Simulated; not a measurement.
# BH7N2O: the cost of one run

All numbers below are computed with an electronic-structure code (RKS r2SCAN/def2-SVP).

## Step 1: Starting point

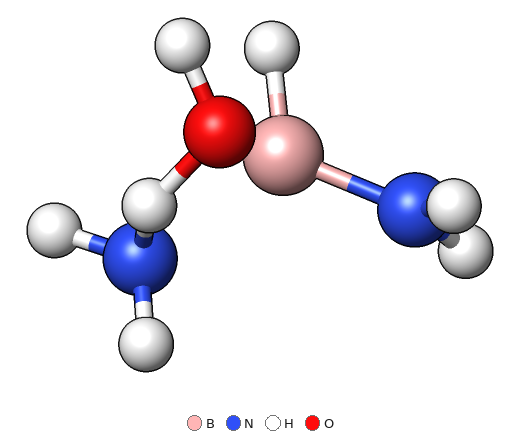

The starting structure, seen from a chosen angle (boron pink, nitrogen blue, hydrogen white, oxygen red).

As a file:

```xyz
11

B     0.0000    0.0000    0.0000
N     0.0000    0.0000    1.9000
H    -0.8770   -0.2713    2.4300
H     0.8770    0.2713    2.4300
N     1.3423    0.0000   -0.7750
H     1.8089   -0.9179   -1.0268
H     1.7937    0.9179   -1.0532
H    -1.0305    0.0000   -0.5950
O    -0.2139    1.6086    0.5392
H    -1.1525    1.9139    0.3252
H    -0.1432    1.0772    1.5734
```

## Step 2: A restrained relaxation towards end A

Springs on the bonds that form and break draw the guess towards this end; the thresholds are loose.

input.yaml reads:

```yaml
crystal:
  periodic: [false, false, false]
  atoms:
    - { symbol: B, position_ang: [0.0, 0.0, 0.0] }
    - { symbol: "N", position_ang: [0.0, 0.0, 1.9] }
    - { symbol: H, position_ang: [-0.877, -0.2713, 2.43] }
    - { symbol: H, position_ang: [0.877, 0.2713, 2.43] }
    - { symbol: "N", position_ang: [1.3423, 0.0, -0.775] }
    - { symbol: H, position_ang: [1.8089, -0.9179, -1.0268] }
    - { symbol: H, position_ang: [1.7937, 0.9179, -1.0532] }
    - { symbol: H, position_ang: [-1.0305, 0.0, -0.595] }
    - { symbol: O, position_ang: [-0.2139, 1.6086, 0.5392] }
    - { symbol: H, position_ang: [-1.1525, 1.9139, 0.3252] }
    - { symbol: H, position_ang: [-0.1432, 1.0772, 1.5734] }
basis:
  gaussian: { orbitals: def2-SVP }
hamiltonian:
  xc: r2scan
relax:
  f_tol: 0.15
  max_steps: 25
  restrain:
    - { distance: [0, 8], at: 2.61, k: 30.0 }
    - { distance: [10, 1], at: 2.26, k: 30.0 }
    - { distance: [0, 1], at: 1.55, k: 30.0 }
    - { distance: [10, 8], at: 1.01, k: 30.0 }
```

Run with:

```
$ dft run input.yaml --threads 2 --pin off --max-ram 3072MiB --backend cpu --events-out ev --progress --plain --runs-dir out
```

**Question.** How long does this run take on 2 threads of Arm Neoverse V2, shared host, and how much memory does it need?

About 36 s, with a peak of 0.14 GiB.
